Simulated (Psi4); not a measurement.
## Run report: Si$_{2}$H$_{6}$O, molecular dynamics (part 1 of 2)

System: Si$_{2}$H$_{6}$O.
Method: PBE/6-31G*, RKS (Psi4 1.11).

The geometry comes from this level: PBE0-D4/def2-TZVP (4 decimals).

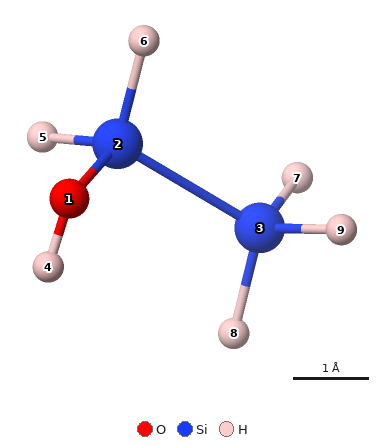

Fig. 1: The input geometry (ball-and-stick view, seen at a tilt; atoms are numbered from 1 in the order of the input).

**Input (run_ase.py)**
```python
import numpy as np
from ase.calculators.psi4 import Psi4
from ase.io import read
from ase import units
from ase.md.velocitydistribution import MaxwellBoltzmannDistribution, Stationary
from ase.md.verlet import VelocityVerlet

a = read('h6osi2.sdf')
calc = Psi4(atoms=a, method='pbe', basis='6-31G*', memory='1600MB', num_threads=1, charge=0, multiplicity=1, label='psi4-calc')
a.calc = calc

MaxwellBoltzmannDistribution(a, temperature_K=300.0, rng=np.random.default_rng(839))
Stationary(a)
dyn = VelocityVerlet(a, 1.0 * units.fs)
def show():
    ep, ek = a.get_potential_energy(), a.get_kinetic_energy()
    print(f'step {dyn.nsteps:3d}  Epot {ep:14.6f}  Ekin {ek:9.6f}  Etot {ep + ek:14.6f} eV  T {a.get_temperature():7.1f} K')
dyn.attach(show)
dyn.run(40)
```

**File h6osi2.sdf**
```

     RDKit          3D

  9  8  0  0  0  0  0  0  0  0999 V2000
   -1.6090    1.0399   -0.7620 O   0  0  0  0  0  0  0  0  0  0  0  0
    0.0048    0.9331   -0.4159 Si  0  0  0  0  0  4  0  0  0  0  0  0
    0.5442   -1.0384    0.7386 Si  0  0  0  0  0  4  0  0  0  0  0  0
   -1.9966    0.3414   -1.2908 H   0  0  0  0  0  0  0  0  0  0  0  0
    0.8306    0.9945   -1.6578 H   0  0  0  0  0  0  0  0  0  0  0  0
    0.3114    2.1252    0.4130 H   0  0  0  0  0  0  0  0  0  0  0  0
    2.0129   -1.1048    0.9745 H   0  0  0  0  0  0  0  0  0  0  0  0
    0.1462   -2.2282   -0.0662 H   0  0  0  0  0  0  0  0  0  0  0  0
   -0.1560   -1.1091    2.0495 H   0  0  0  0  0  0  0  0  0  0  0  0
  2  1  1  0
  3  2  1  0
  4  1  1  0
  5  2  1  0
  6  2  1  0
  7  3  1  0
  8  3  1  0
  9  3  1  0
M  END
$$$$
```

Hardware: 1 thread of AMD EPYC (Zen 3), 32 GiB of memory available, shared host.

Launched with:
```bash
python run_ase.py
```

**What the program printed**
```
gradient() will perform analytic gradient computation.

   => Loading Basis Set <=

    Name: 6-31G*
    Role: ORBITAL
    Keyword: BASIS

         ---------------------------------------------------------
                                   SCF
                              RKS Reference
                        1 Threads,   1525 MiB Core
         ---------------------------------------------------------

  ==> Geometry <==

    Molecular point group: c1
    Full point group: C1

    Geometry (in Angstrom), charge = 0, multiplicity = 1:

       Center              X                  Y                   Z               Mass
    ------------   -----------------  -----------------  -----------------  -----------------
         O           -1.486303886257     0.993105521017    -0.583064447605    15.994914619570
         SI           0.153784920963     0.815900833675    -0.341086628362    27.976926534650
         SI           0.630753200149    -1.301019378472     0.665015063891    27.976926534650
         H           -1.880423727413     0.238318594058    -1.107916986808     1.007825032230
         H            0.898238328500     0.933003880429    -1.668743696640     1.007825032230
         H            0.636286517091     1.891302081783     0.537150910809     1.007825032230
         H            2.028895126054    -1.858926328651     0.321454529917     1.007825032230
         H           -0.390159700194    -2.266627072068     0.015918239517     1.007825032230
         H            0.517337169742    -1.231628300447     2.163634788484     1.007825032230

  Running in c1 symmetry.

  Rotational constants: A =      0.49438  B =      0.10823  C =      0.09550 [cm^-1]
  Rotational constants: A =  14821.06754  B =   3244.64637  C =   2863.01113 [MHz]
  Nuclear repulsion =  150.920173761861520

  Charge       = 0
  Multiplicity = 1
  Electrons    = 42
  Nalpha       = 21
  Nbeta        = 21

  ==> Algorithm <==

  SCF Algorithm Type is DF.
  DIIS enabled.
  MOM disabled.
  Fractional occupation disabled.
  Guess Type is SAD.
  Energy threshold   = 1.00e-08
  Density threshold  = 1.00e-08
  Integral threshold = 1.00e-12

  ==> Primary Basis <==

  Basis Set: 6-31G*
    Blend: 6-31G*
    Number of shells: 34
    Number of basis functions: 65
    Number of Cartesian functions: 65
    Spherical Harmonics?: false
    Max angular momentum: 2

  ==> DFT Potential <==

   => LibXC <=

    Version 7.1.2

   => Composite Functional: PBE <=

    PBE GGA Exchange-Correlation Functional

    Deriv               =              1
    GGA                 =           TRUE
    Meta                =          FALSE

    Exchange Hybrid     =          FALSE
    MP2 Hybrid          =          FALSE

   => Exchange Functionals <=

    1.0000     XC_GGA_X_PBE

   => Correlation Functionals <=

    1.0000     XC_GGA_C_PBE

   => LibXC Density Thresholds  <==

    XC_GGA_C_PBE:  1.00E-12
    XC_GGA_X_PBE:  1.00E-15

   => Molecular Quadrature <=

    Radial Scheme          =       TREUTLER
    Pruning Scheme         =           NONE
    Nuclear Scheme         =       TREUTLER

    Blocking Scheme        =         OCTREE
    BS radius alpha        =              1
    Pruning alpha          =              1
    Radial Points          =             75
    Spherical Points       =            302
    Total Points           =         194952
    Total Blocks           =           1494
    Max Points             =            256
    Max Functions          =             64
    Weights Tolerance      =       1.00E-15

   => Loading Basis Set <=

    Name: (6-31G* AUX)
    Role: JKFIT
    Keyword: DF_BASIS_SCF

  ==> Integral Setup <==

  DFHelper Memory: AOs need 0.018 GiB; user supplied 0.821 GiB.
  SCF_SUBTYPE=INCORE selected. In-core MEM_DF algorithm will be used.
  Using in-core AOs.

  ==> MemDFJK: Density-Fitted J/K Matrices <==

    J tasked:                   Yes
    K tasked:                    No
    wK tasked:                   No
    Memory [MiB]:               841
    Algorithm:                 Core
    Schwarz Cutoff:           1E-12
    Mask sparsity (%):       1.0888
    Fitting Condition:        1E-10

   => Auxiliary Basis Set <=

  Basis Set: (6-31G* AUX)
    Blend: CC-PVDZ-JKFIT
    Number of shells: 150
    Number of basis functions: 491
    Number of Cartesian functions: 491
    Spherical Harmonics?: false
    Max angular momentum: 3

  Cached 100.0% of DFT collocation blocks in 0.296 [GiB].

  Minimum eigenvalue in the overlap matrix is 6.1326336406E-03.
  Reciprocal condition number of the overlap matrix is 1.0572215178E-03.
    Using symmetric orthogonalization.

  ==> Pre-Iterations <==

  SCF Guess: Superposition of Atomic Densities via on-the-fly atomic UHF (no occupation information).

   -------------------------
    Irrep   Nso     Nmo
   -------------------------
     A         65      65
   -------------------------
    Total      65      65
   -------------------------

  ==> Iterations <==

                           Total Energy        Delta E     RMS |[F,P]|

   @DF-RKS iter SAD:  -656.84887758353273   -6.56849e+02   0.00000e+00
   @DF-RKS iter   1:  -657.17275940234344   -3.23882e-01   1.08263e-02 ADIIS/DIIS
   @DF-RKS iter   2:  -656.25527143720001    9.17488e-01   2.43731e-02 ADIIS/DIIS
   @DF-RKS iter   3:  -657.37532167343363   -1.12005e+00   2.37862e-03 ADIIS/DIIS
   @DF-RKS iter   4:  -657.39154763515080   -1.62260e-02   1.07615e-03 ADIIS/DIIS
   @DF-RKS iter   5:  -657.39486738599294   -3.31975e-03   1.99649e-04 ADIIS/DIIS
   @DF-RKS iter   6:  -657.39499209355745   -1.24708e-04   4.37758e-05 DIIS
   @DF-RKS iter   7:  -657.39499660996046   -4.51640e-06   1.18084e-05 DIIS
   @DF-RKS iter   8:  -657.39499699869702   -3.88737e-07   2.03911e-06 DIIS
   @DF-RKS iter   9:  -657.39499700941747   -1.07204e-08   3.89006e-07 DIIS
   @DF-RKS iter  10:  -657.39499700979354   -3.76076e-10   1.12393e-07 DIIS
   @DF-RKS iter  11:  -657.39499700982981   -3.62661e-11   1.81120e-08 DIIS
   @DF-RKS iter  12:  -657.39499700983072   -9.09495e-13   1.61865e-09 DIIS
  Energy and wave function converged.

  ==> Post-Iterations <==

   Electrons on quadrature grid:
      Ntotal   =   41.9999893954 ; deviation = -1.060e-05

    Orbital Energies [Eh]
    ---------------------

    Doubly Occupied:

       1A    -65.440770     2A    -65.417837     3A    -18.786900
       4A     -5.073634     5A     -5.055433     6A     -3.485937
       7A     -3.483970     8A     -3.483614     9A     -3.466380
      10A     -3.465927    11A     -3.465574    12A     -0.912725
      13A     -0.513431    14A     -0.474796    15A     -0.406976
      16A     -0.339021    17A     -0.322421    18A     -0.311623
      19A     -0.298850    20A     -0.274067    21A     -0.235251

    Virtual:

      22A     -0.039400    23A     -0.001781    24A      0.007717
      25A      0.032748    26A      0.058232    27A      0.079069
      28A      0.098392    29A      0.109182    30A      0.157008
      31A      0.197304    32A      0.210020    33A      0.216135
      34A      0.228722    35A      0.254878    36A      0.315840
      37A      0.403851    38A      0.476522    39A      0.480236
      40A      0.544498    41A      0.606219    42A      0.619634
      43A      0.637334    44A      0.639227    45A      0.656347
      46A      0.725354    47A      0.760873    48A      0.867883
      49A      0.915840    50A      0.947633    51A      1.012857
      52A      1.029768    53A      1.046748    54A      1.069924
      55A      1.117424    56A      1.134216    57A      1.286575
      58A      1.675326    59A      1.782624    60A      1.855195
      61A      2.259199    62A      2.482480    63A      2.791544
      64A      2.889099    65A      3.550901

    Final Occupation by Irrep:
              A
    DOCC [    21 ]
    NA   [    21 ]
    NB   [    21 ]

  @DF-RKS Final Energy:  -657.39499700983072

   => Energetics <=

    Nuclear Repulsion Energy =            150.9201737618615198
    One-Electron Energy =               -1210.1653193112658755
    Two-Electron Energy =                 454.0338808993971611
    DFT Exchange-Correlation Energy =     -52.1837323598236580
    Empirical Dispersion Energy =           0.0000000000000000
    VV10 Nonlocal Energy =                  0.0000000000000000
    Total Energy =                       -657.3949970098307176

Computation Completed

Properties will be evaluated at   0.000000,   0.000000,   0.000000 [a0]

Properties computed using the SCF density matrix

 Multipole Moments:

 ------------------------------------------------------------------------------------
     Multipole            Electronic (a.u.)      Nuclear  (a.u.)        Total (a.u.)
 ------------------------------------------------------------------------------------

 L = 1.  Multiply by 2.5417464519 to convert [e a0] to [Debye]
 Dipole X            :         -1.7671716            1.7069449           -0.0602268
 Dipole Y            :          1.8394173           -2.1568816           -0.3174644
 Dipole Z            :         -0.4836975            0.2494066           -0.2342908
 Magnitude           :                                                    0.3991279

 ------------------------------------------------------------------------------------

	total time  =          5 seconds =       0.08 minutes

         ------------------------------------------------------------
                                   SCF GRAD
         ------------------------------------------------------------

  ==> Geometry <==

    Molecular point group: c1
    Full point group: C1

    Geometry (in Angstrom), charge = 0, multiplicity = 1:

       Center              X                  Y                   Z               Mass
    ------------   -----------------  -----------------  -----------------  -----------------
         O           -1.486303886257     0.993105521017    -0.583064447605    15.994914619570
         SI           0.153784920963     0.815900833675    -0.341086628362    27.976926534650
         SI           0.630753200149    -1.301019378472     0.665015063891    27.976926534650
         H           -1.880423727413     0.238318594058    -1.107916986808     1.007825032230
         H            0.898238328500     0.933003880429    -1.668743696640     1.007825032230
         H            0.636286517091     1.891302081783     0.537150910809     1.007825032230
         H            2.028895126054    -1.858926328651     0.321454529917     1.007825032230
         H           -0.390159700194    -2.266627072068     0.015918239517     1.007825032230
         H            0.517337169742    -1.231628300447     2.163634788484     1.007825032230

  Nuclear repulsion =  150.920173761861520

  ==> Basis Set <==

  Basis Set: 6-31G*
    Blend: 6-31G*
    Number of shells: 34
    Number of basis functions: 65
    Number of Cartesian functions: 65
    Spherical Harmonics?: false
    Max angular momentum: 2

  ==> DFJKGrad: Density-Fitted SCF Gradients <==

    Gradient:                    1
    J tasked:                  Yes
    K tasked:                   No
    wK tasked:                  No
    Integrals threads:           1
    Memory [MiB]:             1144
    Schwarz Cutoff:          1E-12
    Fitting Condition:       1E-10

   => Auxiliary Basis Set <=

  Basis Set: (6-31G* AUX)
    Blend: CC-PVDZ-JKFIT
    Number of shells: 150
    Number of basis functions: 491
    Number of Cartesian functions: 491
    Spherical Harmonics?: false
    Max angular momentum: 3

  ==> DFT Potential <==

   => LibXC <=

    Version 7.1.2

   => Composite Functional: PBE <=

    PBE GGA Exchange-Correlation Functional

    Deriv               =              1
    GGA                 =           TRUE
    Meta                =          FALSE

    Exchange Hybrid     =          FALSE
    MP2 Hybrid          =          FALSE

   => Exchange Functionals <=

    1.0000     XC_GGA_X_PBE

   => Correlation Functionals <=

    1.0000     XC_GGA_C_PBE

   => LibXC Density Thresholds  <==

    XC_GGA_C_PBE:  1.00E-12
    XC_GGA_X_PBE:  1.00E-15

   => Molecular Quadrature <=

    Radial Scheme          =       TREUTLER
    Pruning Scheme         =           NONE
    Nuclear Scheme         =       TREUTLER

    Blocking Scheme        =         OCTREE
    BS radius alpha        =              1
    Pruning alpha          =              1
    Radial Points          =             75
    Spherical Points       =            302
    Total Points           =         194952
    Total Blocks           =           1494
    Max Points             =            256
    Max Functions          =             64
    Weights Tolerance      =       1.00E-15

  -Total Gradient:
     Atom            X                  Y                   Z
    ------   -----------------  -----------------  -----------------
       1        0.019121829783     0.011952959869     0.009490327904
       2       -0.015505380741     0.015675220024     0.009475953069
       3       -0.003297175809     0.004256191090     0.014193810205
       4       -0.007514264155    -0.015970242405    -0.011127803177
       5        0.001090635515     0.001083304907    -0.005231079307
       6        0.000470458971    -0.009314375448    -0.005579764020
       7        0.010858443421    -0.005455916530    -0.002956546779
       8       -0.007732463488    -0.005159140140    -0.009577442710
       9        0.002551073849     0.002934883189     0.001451338376

	total time  =          1 seconds =       0.02 minutes
```

**Trajectory as extended XYZ (Å, eV, eV/Å), 24 of the 41 frames kept, from step=0 to step=40**
```
9
Properties=species:S:1:pos:R:3:forces:R:3 step=0 energy=-17888.71302
O    -1.6090    1.0399   -0.7620   -0.6480   0.7751   0.3068
Si    0.0048    0.9331   -0.4159    0.5629  -0.2793   0.1365
Si    0.5442   -1.0384    0.7386   -0.0096   0.2197  -0.1092
H    -1.9966    0.3414   -1.2908   -0.2752  -0.6203  -0.4426
H     0.8306    0.9945   -1.6578    0.2317   0.0192  -0.2146
H     0.3114    2.1252    0.4130    0.0462   0.2056   0.1413
H     2.0129   -1.1048    0.9745    0.2555  -0.0532   0.0636
H     0.1462   -2.2282   -0.0662   -0.0571  -0.2195  -0.1072
H    -0.1560   -1.1091    2.0495   -0.1081  -0.0438   0.2242
9
Properties=species:S:1:pos:R:3:forces:R:3 step=2 energy=-17888.62945
O    -1.5970    1.0420   -0.7509   -0.7657   1.5338   0.7023
Si   -0.0016    0.9387   -0.4182    1.5423   0.1625   0.6144
Si    0.5423   -1.0479    0.7330   -0.3734   0.7795   0.4750
H    -1.9970    0.3737   -1.2757   -0.7614  -1.3545  -1.0371
H     0.8560    0.9840   -1.6570    0.0331   0.0467  -0.0510
H     0.3093    2.1708    0.4280   -0.0761  -0.3816  -0.2606
H     1.9887   -1.1559    0.9519    0.6885  -0.0330   0.0747
H     0.1402   -2.1968   -0.0811   -0.2854  -0.6367  -0.2975
H    -0.1106   -1.0821    2.0987   -0.0040  -0.1149  -0.2230
9
Properties=species:S:1:pos:R:3:forces:R:3 step=3 energy=-17888.61256
O    -1.5915    1.0445   -0.7446   -1.5465   0.7874   0.0109
Si   -0.0041    0.9415   -0.4190    2.0110   0.2677   0.7406
Si    0.5413   -1.0523    0.7304   -0.4040   0.9036   0.6729
H    -2.0081    0.3702   -1.2830   -0.2812  -0.5765  -0.4261
H     0.8697    0.9794   -1.6578   -0.0741   0.0582   0.0467
H     0.3075    2.1894    0.4326   -0.1132  -0.5736  -0.3873
H     1.9856   -1.1820    0.9416    0.7217  -0.0204   0.0538
H     0.1336   -2.1894   -0.0925   -0.3445  -0.6912  -0.2954
H    -0.0883   -1.0700    2.1212    0.0288  -0.1534  -0.4195
9
Properties=species:S:1:pos:R:3:forces:R:3 step=5 energy=-17888.54782
O    -1.5840    1.0503   -0.7326   -2.9876  -0.6301  -1.3134
Si   -0.0069    0.9475   -0.4200    2.6776   0.2281   0.7992
Si    0.5387   -1.0601    0.7259   -0.1349   0.7474   0.7019
H    -2.0327    0.3554   -1.3030    0.7120   0.8961   0.7869
H     0.8940    0.9718   -1.6572   -0.2440   0.0772   0.1863
H     0.3004    2.2092    0.4301   -0.1204  -0.6894  -0.4486
H     1.9992   -1.2346    0.9224    0.3856   0.0364  -0.0366
H     0.1104   -2.1938   -0.1229   -0.3101  -0.4390  -0.0459
H    -0.0426   -1.0507    2.1527    0.0197  -0.2245  -0.6348
```

Cost: the Psi4 run behind this (9 atoms in its input) took 4.3 min on one thread of AMD EPYC 7R43 (Zen 3). The machine was shared with other jobs.
